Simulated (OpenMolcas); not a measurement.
# InHCl2: excited-state calculation (part 1 of 2)

System: InHCl2, SMILES [H][In]([Cl])[Cl].
Method: CASPT2/def2-SVP (OpenMolcas 26.06).

Some settings of this run were made unusual or wrong on purpose. The geometry comes from this level: GFN2-xTB.

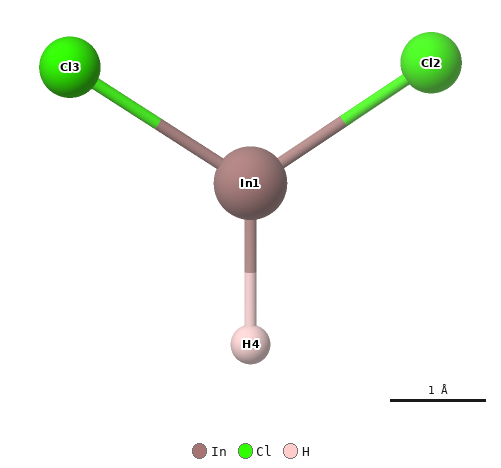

*The structure as given in the input (ball-and-stick view, seen at a tilt; atoms are numbered from 1 in the order of the input). Sticks mark near contacts.*

Bond lengths as drawn: Cl–In 2.29 Å and H–In 1.71 Å.

**The input**
```
* Cl2HIn CASPT2
>>> EXPORT MOLCAS_PRINT=2
&GATEWAY
COORD=coord.xyz
BASIS=def2-SVP
GROUP=NoSym
RICD
&SEWARD
&RASSCF
FILEORB=$CurrDir/step2.RasOrb
SPIN=1
NACTEL=4 0 0
INACTIVE=26
RAS2=4
CIROOT=3 3 1
ORBLISTING=Nothing
&CASPT2
MULTISTATE=all
SHIFT=5
```

**File coord.xyz**
```
4

In    -0.101990    -0.171200     0.000100
Cl     2.182270    -0.073550     0.013530
Cl    -1.103820     1.883910    -0.015020
H     -0.976460    -1.639160     0.001390
```

Machine: 1 thread of Arm Neoverse V2, 24 GiB of memory available, shared host.

Run as:
```bash
export MOLCAS_MEM=1860
pymolcas step11.input > step11.log
```

**Log**
```
--- Start Module: gateway ---

                                              &GATEWAY

                       available to each process: 1.9 GB of memory, 1 thread

++    Symmetry information:
      ---------------------

                    Character Table for C1

                             E
                    a        1  x, y, xy, Rz, z, xz, Ry, yz, Rx, I
--

++    Basis set information:
      ----------------------

      Basis set label: IN.DEF2-SVP....ECP.....

      Electronic valence basis set:
      ------------------
      Associated Effective Charge  21.000000 au
      Associated Actual Charge     49.000000 au
      Nuclear Model: Point charge

      Shell  nPrim  nBasis  Cartesian Spherical Contaminant
         s      10       4        X
         p       7       4        X
         d       6       2                 X

      Pseudo Potential specification:
      =======================================

      Number of Core Electrons:  28

      Potential  nTerms
           H       2
         s-H       4
         p-H       6
         d-H       6

      Effective Core Potential specification:
      =======================================

      Basis set label: CL.DEF2-SVP.........

      Electronic valence basis set:
      ------------------
      Associated Effective Charge  17.000000 au
      Associated Actual Charge     17.000000 au
      Nuclear Model: Point charge

      Shell  nPrim  nBasis  Cartesian Spherical Contaminant
         s      10       4        X
         p       7       3        X
         d       1       1                 X

      Basis set label: H.DEF2-SVP.........

      Electronic valence basis set:
      ------------------
      Associated Effective Charge   1.000000 au
      Associated Actual Charge      1.000000 au
      Nuclear Model: Point charge

      Shell  nPrim  nBasis  Cartesian Spherical Contaminant
         s       4       2        X
         p       1       1        X
--

++    Molecular structure info:
      -------------------------

                    ************************************************
                    **** Cartesian Coordinates / bohr, angstrom ****
                    ************************************************

     Center  Label                x              y              z                     x              y              z
        1      IN1             -0.192733      -0.323521       0.000189             -0.101990      -0.171200       0.000100
        2      CL2              4.123893      -0.138989       0.025568              2.182270      -0.073550       0.013530
        3      CL3             -2.085917       3.560074      -0.028384             -1.103820       1.883910      -0.015020
        4      H4              -1.845242      -3.097563       0.002627             -0.976460      -1.639160       0.001390

                    ***************************************
                    *    InterNuclear Distances / bohr    *
                    ***************************************

               1 IN1           2 CL2           3 CL3           4 H4
    1 IN1      0.000000
    2 CL2      4.320643        0.000000
    3 CL3      4.320564        7.228259        0.000000
    4 H4       3.228948        6.662151        6.662058        0.000000

                    *******************************************
                    *    InterNuclear Distances / angstrom    *
                    *******************************************

               1 IN1           2 CL2           3 CL3           4 H4
    1 IN1      0.000000
    2 CL2      2.286386        0.000000
    3 CL3      2.286344        3.825030        0.000000
    4 H4       1.708685        3.525458        3.525409        0.000000
--

            Nuclear Potential Energy            216.84382109 au

--- Stop Module: gateway /rc=_RC_ALL_IS_WELL_ ---

--- Start Module: seward ---

                                              &SEWARD

                       available to each process: 1.9 GB of memory, 1 thread

               SEWARD will generate:
                  Multipole Moment integrals up to order  2
                  Kinetic Energy integrals
                  Nuclear Attraction integrals (point charge)
                  One-Electron Hamiltonian integrals modified with ECP contributions
                  Velocity integrals
                  Pseudo Potential integrals
                  Orbital angular momentum around (  0.2543   0.4269  -0.0004 )
                  Velocity quadrupole around (  0.2543   0.4269  -0.0004 )
                  RI decomposed two-electron repulsion integrals stored Cholesky style
                   - acCD auxiliary basis
                   - CD Threshold:   1.00E-04

                   Integrals are discarded if absolute value <: 1.00E-14
                   Integral cutoff threshold is set to       <: 1.00E-16

            Nuclear Potential Energy            216.84382109 au

      Basis set specifications :
      Symmetry species         a
      Basis functions           67

--- Stop Module: seward /rc=_RC_ALL_IS_WELL_ ---

--- Start Module: rasscf ---

                                              &RASSCF

                       available to each process: 1.9 GB of memory, 1 thread

      Header of the ONEINT file:
      --------------------------

      OrdInt status: non-squared

      Cartesian coordinates in angstrom:
      -----------------------------------------------------
      No.  Label        X            Y            Z
      -----------------------------------------------------
       1   IN1       -0.10199000  -0.17120000   0.00010000
       2   CL2        2.18227000  -0.07355000   0.01353000
       3   CL3       -1.10382000   1.88391000  -0.01502000
       4   H4        -0.97646000  -1.63916000   0.00139000
      -----------------------------------------------------
      Nuclear repulsion energy =  216.84382109

++    Wave function specifications:
      -----------------------------

      Number of closed shell electrons          52
      Number of electrons in active shells       4
      Max number of holes in RAS1 space          0
      Max nr of electrons in RAS3 space          0
      Number of inactive orbitals               26
      Number of active orbitals                  4
      Number of secondary orbitals              37
      Spin quantum number                      0.0
      State symmetry                             1
--

++    Orbital specifications:
      -----------------------

      Symmetry species                           1
                                                 a
      Frozen orbitals                            0
      Inactive orbitals                         26
      Active orbitals                            4
      RAS1 orbitals                              0
      RAS2 orbitals                              4
      RAS3 orbitals                              0
      Secondary orbitals                        37
      Deleted orbitals                           0
      Number of basis functions                 67
--

++    CI expansion specifications:
      ----------------------------

      Number of CSFs                            20
      Number of spin combinations               21
      Number of determinants                    36
      Number of root(s) required                 3
      Root chosen for geometry opt.              3
      CI roots used                              1     2     3
      weights                                0.333 0.333 0.333
      highest root included in the CI            3
      max. size of the explicit Hamiltonian     20
--

++    Optimization specifications:
      ----------------------------

      RASSCF algorithm: LK RI/DF
      Maximum number of macro iterations       200
      Maximum number of SX iterations          100
      Threshold for RASSCF energy            1.000E-08
      Threshold for max MO rotation          1.000E-01
      Threshold for max BLB element          1.000E-04
      Level shift parameter                  5.000E-01
      Make Quasi-Newton update
--

      The MO-coefficients are taken from the file:
      step2.RasOrb
      Title: RASSCF average (pseudo-natural) orbitals

      Total molecular charge    0.00

      ************************************************************************************************************************
      *                                            Wave function control section                                             *
      ************************************************************************************************************************

                                         RASSCF iterations: Energy and convergence statistics
                                         ----------------------------------------------------

          iter iter root      energy       change     param      element    value   shift minimum  type update hh:mm:ss
 Nr of preliminary CI iterations:   1
      Total energies have been shifted. Add                -1000.00 au
        1   1    4    0  -108.43082331    0.00E+00  -1.15E-04   25  27 1 -1.94E-05   0.32   0.00    SX    NO    0:00:00
        2   1    4    0  -108.43082332   -8.41E-09  -1.19E-04   25  27 1 -2.00E-05   0.32   0.00    SX    NO    0:00:00
        3   1    4    0  -108.43082332   -6.38E-09  -1.24E-04   25  27 1 -2.08E-05   0.32   0.00    SX    NO    0:00:00
        4   1    4    0  -108.43082333   -6.25E-09  -1.28E-04   25  27 1 -2.15E-05   0.32   0.00    SX    NO    0:00:00
      Convergence after  4 iterations
        5   1    4    0  -108.43082334   -6.48E-09  -1.28E-04   25  27 1 -2.22E-05   0.32   0.00    SX    NO    0:00:00

      ************************************************************************************************************************
                                                      Wave function printout:
                       occupation of active orbitals, and spin coupling of open shells (u,d: Spin up or down)
      ************************************************************************************************************************

      Note: transformation to natural orbitals
      has been made, which may change the order of the CSFs.

      printout of CI-coefficients larger than  0.05 for root  1
      energy=   -1108.606079
      conf/sym  1111     Coeff  Weight
             1  2200  -0.99055 0.98119
             3  2u0d   0.05875 0.00345
             8  2002   0.12318 0.01517

      printout of CI-coefficients larger than  0.05 for root  2
      energy=   -1108.345135
      conf/sym  1111     Coeff  Weight
             2  2ud0   0.97250 0.94576
             7  20ud   0.23202 0.05383

      printout of CI-coefficients larger than  0.05 for root  3
      energy=   -1108.341256
      conf/sym  1111     Coeff  Weight
             4  u2d0  -0.98282 0.96594
            15  uudd  -0.14087 0.01984
            17  u0d2  -0.11745 0.01379

      Natural orbitals and occupation numbers for root  1
      sym 1:   1.999988   1.968524   0.000366   0.031123

      Natural orbitals and occupation numbers for root  2
      sym 1:   1.999880   1.000110   0.999901   0.000110

      Natural orbitals and occupation numbers for root  3
      sym 1:   1.000018   1.964774   1.000000   0.035207

      ************************************************************************************************************************
      *                                                    Final results                                                     *
      ************************************************************************************************************************

++    Final optimization conditions:
      ------------------------------

      Average CI energy                           -1108.43082334
      RASSCF energy for state  3                  -1108.34125638
      Super-CI energy                                -0.00000000
      RASSCF energy change                           -0.00000001
      Max change in MO coefficients               5.946E-05
      Max non-diagonal density matrix element    -1.281E-04
      Maximum BLB matrix element                 -2.224E-05
      (orbital pair  25,  27 in symmetry   1)
      Norm of electronic gradient            1.775E-01
--

      Final state energy(ies):
      ------------------------

::    RASSCF root number  1 Total energy:  -1108.60607900
::    RASSCF root number  2 Total energy:  -1108.34513463
::    RASSCF root number  3 Total energy:  -1108.34125638
      Von Neumann Entropy (Root   1) =  0.11827

      Mulliken population analysis for root number:  1
      -----------------------------------------------

++    Molecular charges:
      ------------------

      Mulliken charges per centre
      ---------------------------

                IN1     CL2     CL3     H4
      Total   20.0070 17.4358 17.4349  1.1224

      N-E      0.9930 -0.4358 -0.4349 -0.1224

      Total electronic charge=   56.000000

      Total            charge=   -0.000000
--

      Expectation values of various properties for root number:  1
      -----------------------------------------------------------

++    Molecular properties:
      ---------------------

      Charge (e):
                      =   -0.0000
      Dipole Moment (debye):
      Origin of the operator (angstrom)=    0.1346    0.2259   -0.0002
                   X= -1.6085E+00               Y= -2.6846E+00               Z=  1.4257E-03           Total=  3.1296E+00
      Quadrupole Moment (debye*angstrom):
      Origin of the operator (angstrom)=    0.1346    0.2259   -0.0002
                  XX= -5.7153E+01              XY=  3.5491E+00              XZ= -9.2800E-02              YY= -5.3298E+01
                  YZ=  6.1024E-02              ZZ= -4.4400E+01
      In traceless form (debye*angstrom)
                  XX= -8.3039E+00              XY=  5.3236E+00              XZ= -1.3920E-01              YY= -2.5223E+00
                  YZ=  9.1536E-02              ZZ=  1.0826E+01
--

      Von Neumann Entropy (Root   2) =  1.00086

      Mulliken population analysis for root number:  2
      -----------------------------------------------

++    Molecular charges:
      ------------------

      Mulliken charges per centre
      ---------------------------

                IN1     CL2     CL3     H4
      Total   20.4517 17.3413 17.3423  0.8648

      N-E      0.5483 -0.3413 -0.3423  0.1352

      Total electronic charge=   56.000000

      Total            charge=   -0.000000
--

      Expectation values of various properties for root number:  2
      -----------------------------------------------------------

++    Molecular properties:
      ---------------------
```

The OpenMolcas run behind this (4 atoms in its input) took 4.5 s on one thread of Arm Neoverse V2. The machine was shared with other jobs.
